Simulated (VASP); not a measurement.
# Ti2CF2 MXene monolayer in VASP, part 2 of 3

Aim: model Ti2CF2 MXene monolayer by a slab and find how far its highest filled level lies below the vacuum.

VASP 6.6.1; PBE with D3(BJ), no spin polarisation; plane waves and PAW (F, Ti, C).

So far. Step 2 (Surface relaxation): The run ended after 11 ionic steps, 1.288 eV below its first step, once forces and stress met EDIFFG = -0.02.

### 3. Potential and states of the slab

A static run writes the electrostatic potential without exchange and correlation (LVHAR), which is flat in the vacuum and gives the level to count from. The dipole correction cancels the field that unlike faces would set up across the vacuum.

The input, INCAR:

```
SYSTEM = Ti2CF2
PREC = Normal
ENCUT = 520
EDIFF = 1E-06
NELM = 120
ISMEAR = -1
SIGMA = 0.05
LREAL = .FALSE.
ALGO = Fast
GGA = PE
IVDW = 12
NBANDS = 28
LASPH = .TRUE.
LORBIT = 11
LWAVE = .FALSE.
LCHARG = .TRUE.
IDIPOL = 3
LDIPOL = .TRUE.
DIPOL = 0.5 0.5 0.5
LVHAR = .TRUE.
LVACPOTAV = .TRUE.
LELF = .TRUE.
NEDOS = 1500
```

The input, POSCAR:

```
Ti2CF2
1.0
    3.0327463367      0.0000000000      0.0000000000
   -1.5163731683      2.6264353708      0.0000000000
    0.0000000000      0.0000000000     22.2755009081
F Ti C
2 2 1
Direct
    0.3333333333      0.6666666667      0.3923813106
    0.6666666667      0.3333333333      0.6076186894
    0.6666666667      0.3333333333      0.4484502217
    0.3333333333      0.6666666667      0.5515497783
    0.0000000000      0.0000000000      0.5000000000
```

The input, KPOINTS:

```
Automatic mesh
0
Gamma
12 12 1
0 0 0
```

Potentials, in the order of the species: F, Ti and C (PBE family, release 64).

Launch:

```sh
> mpirun -np 2 vasp_std
```

The program printed:

```text
[banner, memory and clock lines left out]
running    2 mpi-ranks, on    1 nodes
 distrk:  each k-point on    2 cores,    1 groups
 distr:  one band on    1 cores,    2 groups

 POSCAR found type information on POSCAR F TiC
 POSCAR found :  3 types and       5 ions
 LDA part: xc-table for (Slater+PW92), standard interpolation
 POSCAR, INCAR and KPOINTS ok, starting setup
 FFT: planning ... GRIDC
 FFT: planning ... GRID_SOFT
 FFT: planning ... GRID
 WAVECAR not read
 entering main loop
       N       E                     dE             d eps       ncg     rms          rms(c)
DAV:   1     0.272658535506E+03    0.27266E+03   -0.98124E+03  1064   0.752E+02
DAV:   2     0.514544393974E+01   -0.26751E+03   -0.24131E+03  1200   0.198E+02
DAV:   3    -0.482351005501E+02   -0.53381E+02   -0.52330E+02  1284   0.105E+02
DAV:   4    -0.496789392698E+02   -0.14438E+01   -0.14410E+01  1280   0.209E+01
DAV:   5    -0.497039490888E+02   -0.25010E-01   -0.25005E-01  1248   0.283E+00    0.326E+01
RMM:   6    -0.396612673935E+02    0.10043E+02   -0.17910E+01  1233   0.184E+01    0.747E+00
RMM:   7    -0.393751509815E+02    0.28612E+00   -0.12253E+00  1216   0.592E+00    0.773E+00
RMM:   8    -0.392933182353E+02    0.81833E-01   -0.88694E-01  1263   0.404E+00    0.484E+00
RMM:   9    -0.391868705143E+02    0.10645E+00   -0.14618E-01  1277   0.194E+00    0.349E-01
RMM:  10    -0.391854372040E+02    0.14333E-02   -0.18535E-02  1300   0.559E-01    0.219E-01
RMM:  11    -0.391837056554E+02    0.17315E-02   -0.46506E-03  1334   0.375E-01    0.179E-01
RMM:  12    -0.391818918978E+02    0.18138E-02   -0.18009E-03  1328   0.181E-01    0.987E-02
RMM:  13    -0.391826053655E+02   -0.71347E-03   -0.30293E-03  1327   0.253E-01    0.143E-01
RMM:  14    -0.391827571761E+02   -0.15181E-03   -0.82698E-04  1323   0.154E-01    0.669E-02
RMM:  15    -0.391831852469E+02   -0.42807E-03   -0.30637E-04  1340   0.829E-02    0.378E-02
RMM:  16    -0.391835307087E+02   -0.34546E-03   -0.20579E-04  1359   0.720E-02    0.285E-02
RMM:  17    -0.391836842590E+02   -0.15355E-03   -0.21912E-05  1335   0.254E-02    0.133E-02
RMM:  18    -0.391838240053E+02   -0.13975E-03   -0.27135E-05  1322   0.242E-02    0.629E-03
RMM:  19    -0.391838783889E+02   -0.54384E-04   -0.29726E-06  1183   0.771E-03    0.377E-03
RMM:  20    -0.391838868632E+02   -0.84743E-05   -0.69830E-07  1026   0.329E-03    0.152E-03
RMM:  21    -0.391838904457E+02   -0.35826E-05   -0.15381E-07   964   0.198E-03    0.589E-04
RMM:  22    -0.391838917780E+02   -0.13323E-05   -0.13348E-07   921   0.173E-03    0.835E-04
RMM:  23    -0.391838920920E+02   -0.31393E-06   -0.24678E-08   719   0.962E-04
|                                                                             |
|           W    W    AA    RRRRR   N    N  II  N    N   GGGG   !!!           |
|           W    W   A  A   R    R  NN   N  II  NN   N  G    G  !!!           |
|           W    W  A    A  R    R  N N  N  II  N N  N  G       !!!           |
|           W WW W  AAAAAA  RRRRR   N  N N  II  N  N N  G  GGG   !            |
|           WW  WW  A    A  R   R   N   NN  II  N   NN  G    G                |
|           W    W  A    A  R    R  N    N  II  N    N   GGGG   !!!           |
|                                                                             |
|     Did not find any points to average over, which means that no vacuum     |
|     field-free region was found. Please increase the size of  your cell     |
|     in the dimension of the dipole correction to obtain accurate            |
|     workfunction values.                                                    |
|                                                                             |

   1 F= -.40281953E+02 E0= -.40273161E+02  d E =-.175852E-01
```

Wall time 26 s (2 MPI ranks of Intel Xeon 6975P-C (Granite Rapids), shared host); peak memory 0.39 GiB.

From OUTCAR (step 3):

```text
  LATTYP: Found a hexagonal cell.
 ALAT       =     3.0327463367
 C/A-ratio  =     7.3449930970

The static configuration has the point symmetry D_3d.

 Found     19 irreducible k-points:

   k-points           NKPTS =     19   k-points in BZ     NKDIM =     19   number of bands    NBANDS=     28

   ENCUT  =  520.0 eV  38.22 Ry    6.18 a.u.   5.64  5.64 41.42*2*pi/ulx,y,z

   NELECT =      26.0000    total number of electrons

 E-fermi :  -2.1674

 k-point     1 :       0.0000    0.0000    0.0000
  band No.  band energies     occupation
    ...
     10      -5.9258      2.00000
     11      -4.7328      2.00000
     12      -4.7328      2.00000
     13      -2.2374      1.60391
     14      -2.2374      1.60391
     15      -2.0298      0.11979
     16      -0.6605      0.00000
     17      -0.6605      0.00000
     18      -0.5969      0.00000
     19      -0.5969      0.00000
    ...

 k-point     2 :       0.0833    0.0000    0.0000
  band No.  band energies     occupation
    ...
     10      -5.8823      2.00000
     11      -4.9984      2.00000
     12      -4.7934      2.00000
     13      -2.3630      1.96077
     14      -2.1127      0.50155
     15      -1.9369      0.01969
     16      -0.7202      0.00000
     17      -0.6469      0.00000
     18      -0.6191      0.00000
     19      -0.5148      0.00000
    ...

 Edisp (eV)   -1.09806

  Total       0.00324     0.00324    -0.10195     0.00000     0.00000    -0.00000
  in kB       0.02928     0.02928    -0.92056     0.00000     0.00000    -0.00000
  external pressure =       -0.29 kB  Pullay stress =        0.00 kB

  energy-cutoff  :      520.00
  volume of cell :      177.43
      direct lattice vectors                 reciprocal lattice vectors
     3.032746337  0.000000000  0.000000000     0.329734138  0.190372094  0.000000000
    -1.516373168  2.626435371  0.000000000     0.000000000  0.380744187  0.000000000
     0.000000000  0.000000000 22.275500908     0.000000000  0.000000000  0.044892369

 POSITION                                       TOTAL-FORCE (eV/Angst)
 -----------------------------------------------------------------------------------
     -0.00000      1.75096      8.74049         0.000000      0.000000      0.001543
      1.51637      0.87548     13.53501        -0.000000     -0.000000     -0.001543
      1.51637      0.87548      9.98945         0.000000     -0.000000     -0.002120
     -0.00000      1.75096     12.28605        -0.000000      0.000000      0.002120
      0.00000      0.00000     11.13775         0.000000      0.000000      0.000000
 -----------------------------------------------------------------------------------
    total drift:                               -0.000000      0.000000      0.000000

  FREE ENERGIE OF THE ION-ELECTRON SYSTEM (eV)
  ---------------------------------------------------
  free  energy   TOTEN  =       -40.2819532853 eV

  energy  without entropy=      -40.2643681063  energy(sigma->0) =      -40.27316070

 vacuum level on the upper side and lower side of the slab         2.807         2.807

 total charge
# of ion       s       p       d       tot
------------------------------------------
    1        1.739   4.345   0.000   6.084
    2        1.739   4.345   0.000   6.084
    3        0.462   0.775   2.717   3.954
    4        0.462   0.775   2.717   3.954
    5        0.896   1.578   0.000   2.474
--------------------------------------------------
tot          5.298  11.818   5.434  22.550

[... 3 parts as in an earlier step ...]

[... 7 further parts left out ...]
```

Numbers from this step:

* electronic cycles: 23
* free energy (TOTEN): -40.28 eV
* energy at zero smearing: -40.27 eV
* Fermi energy: -2.167 eV
* DOS at the Fermi level: 2.161 states/eV/cell
* vacuum levels: 2.807, 2.807 eV
* work functions of the upper and lower face: 4.974, 4.974 eV

The density of states has structure finer than the step of the table below, so its rows give means over 2 eV, whole bins alone (the curve runs from -12.0 to 7.95 eV). Peaks (eV: height): total -7.3: 7.76, -6.4: 14.6, 1.5: 10.9, 1.9: 10.5; F p -7.3: 4.83, -6.4: 10.4; Ti s -7.3: 0.382, -6.7: 0.346, -4.6: 0.287, -3.6: 0.267; Ti p -6.6: 0.599, -4.6: 0.685, -3.5: 0.935, 3.9: 0.501; Ti d -3.5: 2.91, 1.5: 9.73, 1.9: 9.46, 4.5: 2.25.

Means over bins of 0.080 eV. Table of density of states by energy, zero at the Fermi level; means over each step; values in states/eV/cell:

| energy (eV) | total | F p | Ti s | Ti p | Ti d | C s | C p |
| --- | --- | --- | --- | --- | --- | --- | --- |
| -10 | 0.573 | 0.00430 | 0.0377 | 0.0801 | 0.132 | 0.254 | 4.5e-4 |
| -8 | 1.63 | 0.997 | 0.0946 | 0.0557 | 0.150 | 0.00411 | 0.0191 |
| -6 | 4.39 | 3.02 | 0.0800 | 0.157 | 0.394 | 0.0160 | 0.0293 |
| -4 | 2.64 | 0.239 | 0.123 | 0.376 | 0.982 | 0.00253 | 0.621 |
| -2 | 0.680 | 0.0429 | 0.00153 | 0.0311 | 0.427 | 1.8e-4 | 0.104 |
| 0 | 1.57 | 0.0812 | 0.00429 | 0.00541 | 1.32 | 1.0e-4 | 0.0355 |
| 2 | 5.23 | 0.183 | 0.0608 | 0.0384 | 4.60 | 9.4e-4 | 0.0882 |
| 4 | 2.29 | 0.0768 | 0.0667 | 0.287 | 1.29 | 0.0365 | 0.188 |
| 6 | 2.18 | 0.0573 | 0.0279 | 0.163 | 0.588 | 0.0230 | 0.195 |

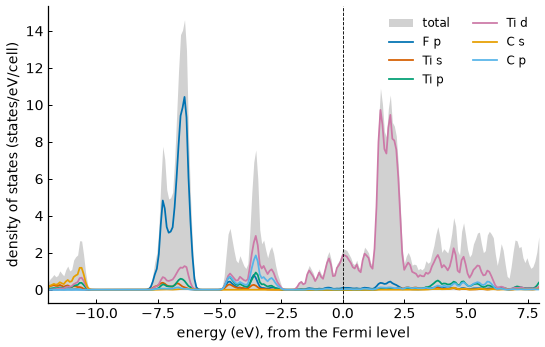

Density of states against energy.

Zero at the Fermi level. Table of planar average of the electrostatic potential by height:

```csv
height (Å),planar average of the electrostatic potential (eV)
0,4.97
1,4.97
2,4.97
3,4.97
4,4.97
5,4.97
6,4.97
7,4.95
8,3.77
9,-6.72
10,-5.73
11,-8.25
12,-5.43
13,-4.77
14,0.656
15,4.90
16,4.97
17,4.97
18,4.97
19,4.97
20,4.97
21,4.97
22,4.97
```

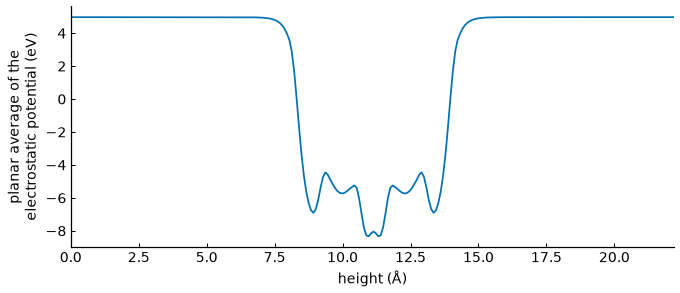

Planar average of the electrostatic potential, plotted against height.

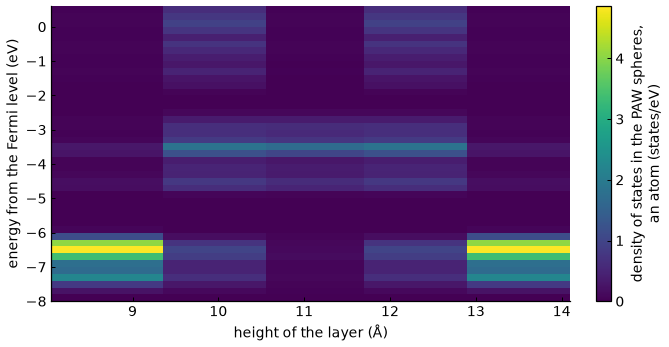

Density of states in the PAW spheres, an atom over height of the layer and energy from the Fermi level.

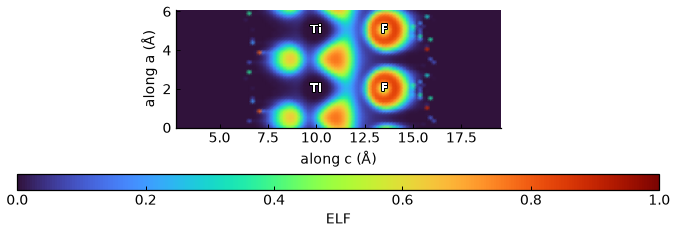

ELF in the ca plane at fractional y = 0.333, with atoms of F and Ti within 0.2 Å of it. It is the smooth field of the valence electrons, not physical close to the nuclei. The far vacuum is left out of the map.

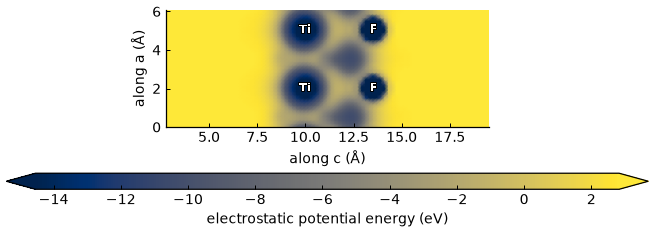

Electrostatic potential energy in the ca plane at fractional y = 0.333, with atoms of F and Ti within 0.2 Å of it. With pseudopotentials it is smooth inside the atoms' cores, unlike the true potential. The far vacuum is left out of the map.

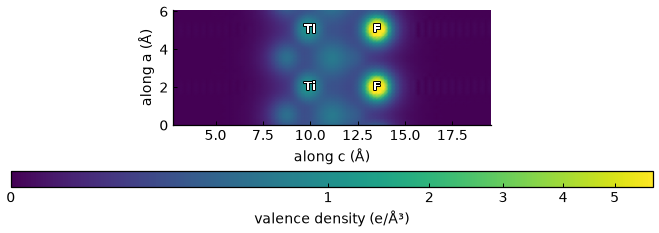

Valence density in the ca plane at fractional y = 0.333, with atoms of F and Ti within 0.2 Å of it. It is the smooth field of the valence electrons, not physical close to the nuclei. The colour scale is stretched toward low values. The far vacuum is left out of the map.

The map of layer states is cut here 0.5 eV above the Fermi level, so it leaves out the states above that.

The vacuum level lies 4.97 eV above the Fermi level at the upper face; both faces agree, as the slab has next to no dipole.

The program found no field-free point at its default tolerance, but its printed level agrees with the flat part of the planar average.

On this mesh the fine structure of the density of states is sampling noise, and high empty states may be cut by the number of bands.

### 4. The slab in a field, field -0.1

A field across the slab, with the atoms held, gives the electronic response: the dipole changes linearly with the field, and the energy has a linear term from the slab's own dipole and a quadratic one from its polarisability.

The input, INCAR:

```
SYSTEM = Ti2CF2
PREC = Normal
ENCUT = 520
EDIFF = 1E-06
NELM = 120
ISMEAR = -1
SIGMA = 0.05
LREAL = .FALSE.
ALGO = Fast
GGA = PE
IVDW = 12
NBANDS = 19
LASPH = .TRUE.
LORBIT = 11
LWAVE = .FALSE.
LCHARG = .FALSE.
KPAR = 2
IDIPOL = 3
LDIPOL = .TRUE.
DIPOL = 0.5 0.5 0.5
EFIELD = -0.1
LVHAR = .TRUE.
```

POSCAR is that of step 3.

KPOINTS is that of step 3.

Launch:

```sh
> mpirun -np 2 vasp_std
```

The program printed:

```text
[... set-up lines as in an earlier step ...]
 entering main loop
       N       E                     dE             d eps       ncg     rms          rms(c)
DAV:   1     0.312906039584E+03    0.31291E+03   -0.10105E+04   722   0.110E+03
DAV:   2     0.142368664590E+02   -0.29867E+03   -0.29001E+03  1136   0.265E+02
DAV:   3    -0.471194017407E+02   -0.61356E+02   -0.60786E+02   808   0.155E+02
DAV:   4    -0.496572475451E+02   -0.25378E+01   -0.25352E+01   919   0.390E+01
DAV:   5    -0.497121163984E+02   -0.54869E-01   -0.54861E-01  1006   0.528E+00    0.326E+01
RMM:   6    -0.387348364577E+02    0.10977E+02   -0.49537E+01   805   0.445E+01    0.448E+00
RMM:   7    -0.391575047537E+02   -0.42267E+00   -0.70714E+00   860   0.203E+01    0.797E+00
RMM:   8    -0.394198499821E+02   -0.26235E+00   -0.25104E+00   991   0.745E+00    0.725E+00
RMM:   9    -0.433703165090E+02   -0.39505E+01   -0.20616E+01  1275   0.235E+01    0.138E+01
RMM:  10    -0.435884401024E+02   -0.21812E+00   -0.52418E-01  1056   0.389E+00    0.142E+01
RMM:  11    -0.434350248591E+02    0.15342E+00   -0.45546E-01   980   0.359E+00    0.145E+01
RMM:  12    -0.448201092176E+02   -0.13851E+01   -0.10772E+00  1078   0.591E+00    0.182E+01
RMM:  13    -0.422813330449E+02    0.25388E+01   -0.19116E+00  1050   0.754E+00    0.139E+01
RMM:  14    -0.417444823719E+02    0.53685E+00   -0.32565E-01   991   0.318E+00    0.128E+01
RMM:  15    -0.407359160700E+02    0.10086E+01   -0.89365E-01  1111   0.486E+00    0.101E+01
RMM:  16    -0.404630629156E+02    0.27285E+00   -0.17295E-01  1066   0.227E+00    0.912E+00
RMM:  17    -0.399410576638E+02    0.52201E+00   -0.49117E-01  1188   0.373E+00    0.693E+00
RMM:  18    -0.392538816891E+02    0.68718E+00   -0.24848E+00  1297   0.820E+00    0.229E+00
RMM:  19    -0.392166462024E+02    0.37235E-01   -0.17175E-01  1147   0.222E+00    0.142E+00
RMM:  20    -0.392109568028E+02    0.56894E-02   -0.11976E-02  1017   0.590E-01    0.125E+00
RMM:  21    -0.391921241471E+02    0.18833E-01   -0.46192E-02  1090   0.124E+00    0.635E-01
RMM:  22    -0.391866465158E+02    0.54776E-02   -0.19788E-02  1044   0.806E-01    0.318E-01
RMM:  23    -0.391862993648E+02    0.34715E-03   -0.15644E-03  1025   0.245E-01    0.284E-01
RMM:  24    -0.391853339219E+02    0.96544E-03   -0.28506E-03  1024   0.264E-01    0.168E-01
RMM:  25    -0.391849295179E+02    0.40440E-03   -0.22210E-03  1054   0.269E-01    0.541E-02
RMM:  26    -0.391849539167E+02   -0.24399E-04   -0.27786E-04  1072   0.961E-02    0.430E-02
RMM:  27    -0.391849603417E+02   -0.64250E-05   -0.20516E-04   995   0.879E-02    0.632E-03
RMM:  28    -0.391849861411E+02   -0.25799E-04   -0.83532E-05   933   0.435E-02    0.923E-03
RMM:  29    -0.391849960773E+02   -0.99362E-05   -0.14637E-05   913   0.215E-02    0.130E-02
RMM:  30    -0.391850001752E+02   -0.40979E-05   -0.41753E-06   782   0.119E-02    0.164E-02
RMM:  31    -0.391850017309E+02   -0.15558E-05   -0.66885E-07   636   0.600E-03    0.163E-02
RMM:  32    -0.391850002858E+02    0.14451E-05   -0.20537E-06   624   0.844E-03    0.127E-02
RMM:  33    -0.391849992575E+02    0.10283E-05   -0.34506E-06   628   0.926E-03    0.920E-03
RMM:  34    -0.391849988065E+02    0.45097E-06   -0.24375E-06   531   0.857E-03
   1 F= -.40283060E+02 E0= -.40274267E+02  d E =-.175860E-01
```

Wall time 32 s (2 MPI ranks); peak memory 0.46 GiB; 56 s of CPU time.

From OUTCAR (step 4):

```text
The static configuration has the point symmetry D_3d.

 Found     19 irreducible k-points:

   NELECT =      26.0000    total number of electrons

 dipolmoment           0.000000      0.000000     -0.022099 electrons x Angstroem

 E-fermi :  -2.1676

 k-point     1 :       0.0000    0.0000    0.0000
  band No.  band energies     occupation
    ...
     10      -5.9264      2.00000
     11      -4.7335      2.00000
     12      -4.7335      2.00000
     13      -2.2375      1.60346
     14      -2.2375      1.60345
     15      -2.0299      0.11967
     16      -0.6607      0.00000
     17      -0.6592      0.00000
     18      -0.5969      0.00000
     19      -0.0680      0.00000

 k-point     2 :       0.0833    0.0000    0.0000
  band No.  band energies     occupation
    ...
     10      -5.8829      2.00000
     11      -4.9992      2.00000
     12      -4.7942      2.00000
     13      -2.3632      1.96074
     14      -2.1128      0.50103
     15      -1.9371      0.01968
     16      -0.7203      0.00000
     17      -0.6468      0.00000
     18      -0.6176      0.00000
     19       0.0939      0.00000

 Edisp (eV)   -1.09806

  Total       0.01588     0.01588    -0.09103     0.00000     0.00000    -0.00000
  in kB       0.14343     0.14343    -0.82200     0.00000     0.00000    -0.00000
  external pressure =       -0.18 kB  Pullay stress =        0.00 kB

 POSITION                                       TOTAL-FORCE (eV/Angst)
 -----------------------------------------------------------------------------------
     -0.00000      1.75096      8.74049        -0.000000     -0.000000     -0.033850
      1.51637      0.87548     13.53501        -0.000000      0.000000     -0.036758
      1.51637      0.87548      9.98945        -0.000000      0.000000      0.038142
     -0.00000      1.75096     12.28605         0.000000      0.000000      0.041493
      0.00000      0.00000     11.13775        -0.000000      0.000000     -0.009027
 -----------------------------------------------------------------------------------
    total drift:                               -0.000000     -0.000000     -0.000039

  FREE ENERGIE OF THE ION-ELECTRON SYSTEM (eV)
  ---------------------------------------------------
  free  energy   TOTEN  =       -40.2830599998 eV

  energy  without entropy=      -40.2654740075  energy(sigma->0) =      -40.27426700

 vacuum level on the upper side and lower side of the slab         3.635         1.980

 total charge
# of ion       s       p       d       tot
------------------------------------------
    1        1.739   4.346   0.000   6.085
    2        1.739   4.344   0.000   6.083
    3        0.462   0.774   2.719   3.955
    4        0.462   0.775   2.715   3.952
    5        0.896   1.578   0.000   2.474
--------------------------------------------------
tot          5.298  11.818   5.434  22.550

[... 8 parts as in an earlier step ...]

[... 5 further parts left out ...]
```

Numbers from this step:

- electronic cycles: 34
- Fermi energy: -2.168 eV
- dipole moment: 0, 0, -0.02210 e·Å

The planar average of the electrostatic potential oscillates, so the rows of the table below give means over windows of 2 Å about each position, cut where the curve ends. Its maxima inside the range that stand out by 2 % of the span (Å: eV): 7.0: 4.79, 9.4: -4.47, 10.4: -5.25, 11.1: -8.04, 11.8: -5.25, 12.9: -4.43, 21.9: 5.80. Its minima: 0.4: 4.15, 8.9: -6.93, 10.0: -5.74, 11.0: -8.33, 11.3: -8.33, 12.3: -5.73, 13.3: -6.87.

Zero at the Fermi level. The planar average of the electrostatic potential by height; means over each step:

```
height (Å)  planar average of the electrostatic potential (eV)
         0                                                4.27
         2                                                4.31
         4                                                4.51
         6                                                4.71
         8                                               0.968
        10                                               -5.83
        12                                               -6.15
        14                                              -0.362
        16                                                5.20
        18                                                5.41
        20                                                5.61
        22                                                5.73
```

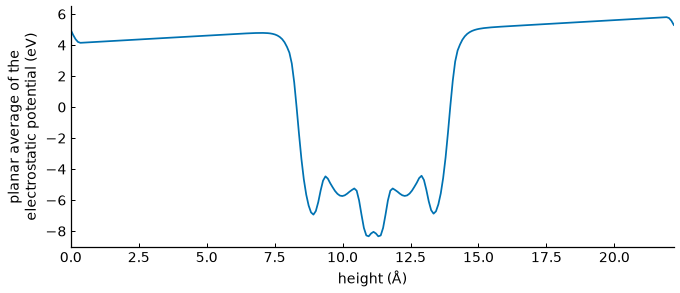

Planar average of the electrostatic potential against height.

VASP counts the dipole in electrons times Å, so a positive number points the physical dipole along −c. A positive EFIELD is likewise a physical field along −c.

Energy at zero smearing: -40.27427 eV.

(Continued in part 3 of 3.)

[Lines on the potential files, build, host, timing and source positions are cut from VASP's logs without a mark.]

[Logs are printed without paths, hosts, clocks, repeated set-up lines and the standing remarks that a program may print on its own settings, such as how far it seeks lower states.]

[Hosts, paths, dates, database ids (printed as entryN), source tags and the programs' standing remarks are cut or masked in the printed files.]

[Runs that stopped without an error message from VASP are left out.]

[In band tables of VASP the shares of atoms and orbitals are scaled to a sum of 1 inside the atoms' spheres.]
